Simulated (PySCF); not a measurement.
# C4H7ClO2Si: what the fields show

```xyz
15

C     2.4165   -0.5492   -0.0085
O     1.3060   -0.0008   -0.6900
C     0.0869   -0.5492   -0.3162
C    -0.9839    0.0343   -1.1947
C    -1.8812    0.7658   -0.5460
Cl   -3.1894    1.5508   -1.3212
Si   -1.4499    0.7551    1.3003
O    -0.2078   -0.2756    1.0328
H     2.3269   -0.3935    1.0695
H     3.2912   -0.0271   -0.3891
H     2.5034   -1.6225   -0.2123
H     0.1236   -1.6525   -0.4083
H    -0.9252   -0.1450   -2.2545
H    -2.4227    0.0640    2.1332
H    -0.9988    2.0535    1.7833
```

Geometry: GFN2-xTB.

The calculation used wB97X-D/def2-SVPD, SCF density, gas phase in PySCF.

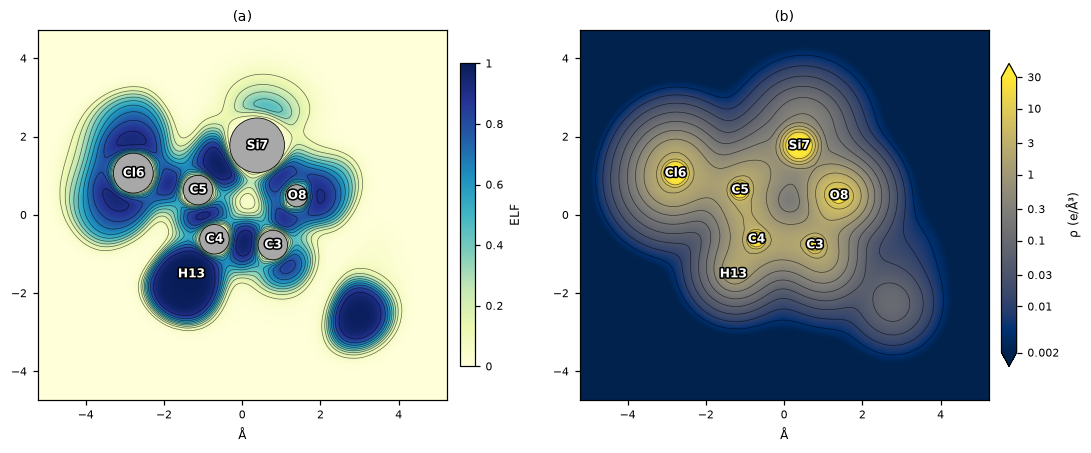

Figure 1. (a) electron localisation function; (b) total electron density on the plane of atoms C5, Si7 and O8. Grey discs cover the atomic cores in the ELF map.

### What do the fields say about this system?

Atoms in the plane: C, Cl, Si, O and H. C–C (1.33 Å): the density is about 2.3 e/Å³ at the midpoint; the ELF peaks at about 0.90 between the atoms (a short, multiple covalent bond). C–O (1.41 Å): ρ at the midpoint is about 2.1 e/Å³, with its minimum of 1.8 e/Å³ about 0.5 Å from C; the ELF peaks at about 0.90 between the atoms: a polar covalent bond. Si–O (1.64 Å): ρ at the midpoint is about 1.2 e/Å³; the ELF peaks at about 0.90 between the atoms (a polar covalent bond). C–Cl (1.71 Å): ρ at the midpoint is about 1.5 e/Å³; the ELF peaks at about 0.90 between the atoms; a shared electron pair. C–Si (1.90 Å): ρ at the midpoint is about 0.92 e/Å³; the ELF peaks at about 0.95 between the atoms (localised, covalent bonding). The ELF also peaks beside Cl6 and O8, away from the bonds: lone-pair regions.

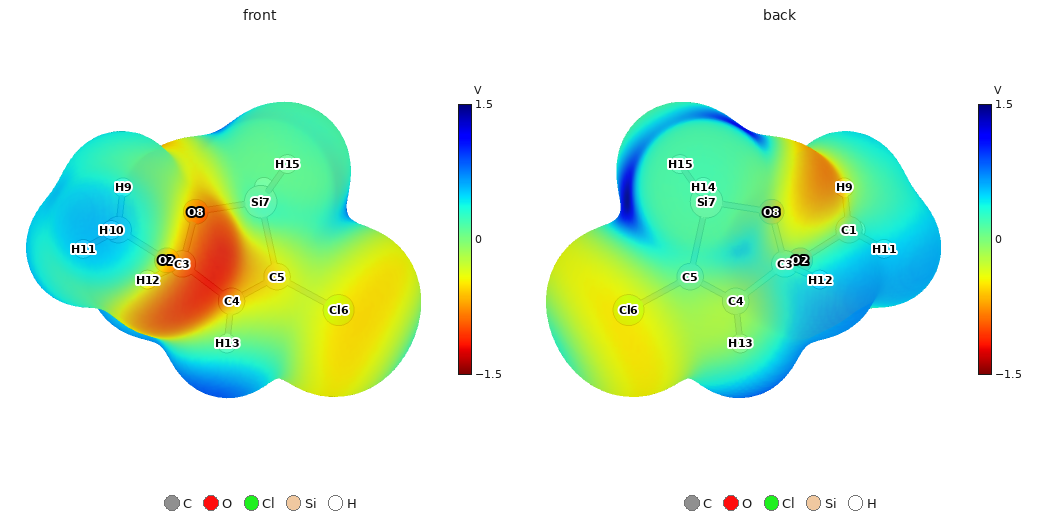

Figure 2. The molecular electrostatic potential painted on the density surface at 0.001 e/bohr³, seen from the front and from behind; red is negative and blue positive.

### Where is the surface potential most negative and most positive?

The most negative region (about −1.1 V) lies over O2, the most positive (about +1.2 V) over Si7. Cl6 shows a σ-hole: about +0.3 V at the tip opposite its bond, against about −0.4 V on its flanks. O2 is a likely acceptor of a hydrogen bond.

### What dipole moment does the calculation give?

Its dipole moment is 1.59 D.

The TDDFT wB97X-D/def2-SVPD run behind this (15 atoms in its input) needed 76 s of wall time on one thread of Arm Neoverse V1, with a peak memory of 1 GiB. The host was shared, so the time is rough.
